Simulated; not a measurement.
# Where Sr sits on Ag(100)

Sr atoms on one face of an Ag(100) slab of four planes, one for every four atoms of the outermost plane. The atoms were relaxed with PBE. Deeper planes are drawn paler.

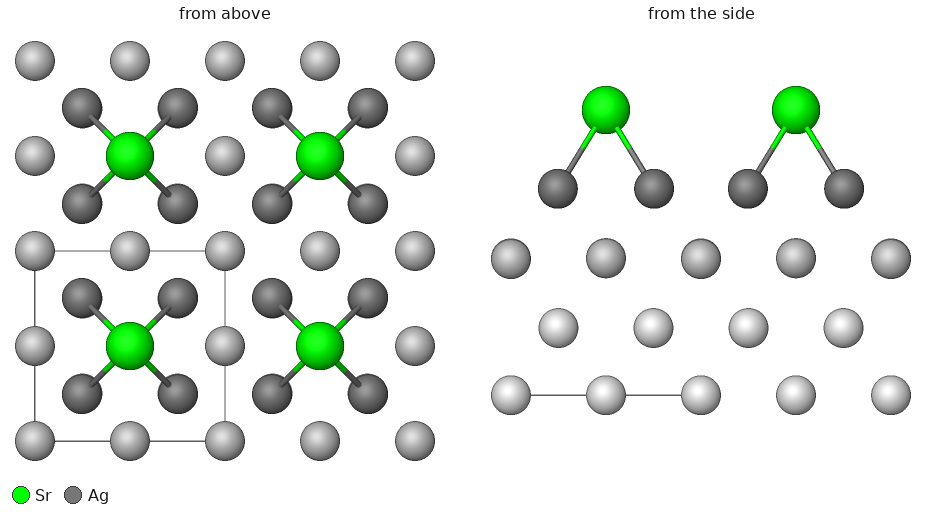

Each Sr sits in a hollow between four atoms, 2.40 Å above the outermost plane of Ag, with Sr–Ag distances of 3.17 Å. Whether another site would be lower in energy isn't told by this run.

Run time: 4.6 min on 4 threads of Arm Neoverse V1, shared host (relaxation of atoms and DOS, PBE, SrAg16, 17 atoms, k-mesh 5×5×1, cutoff 420 eV).
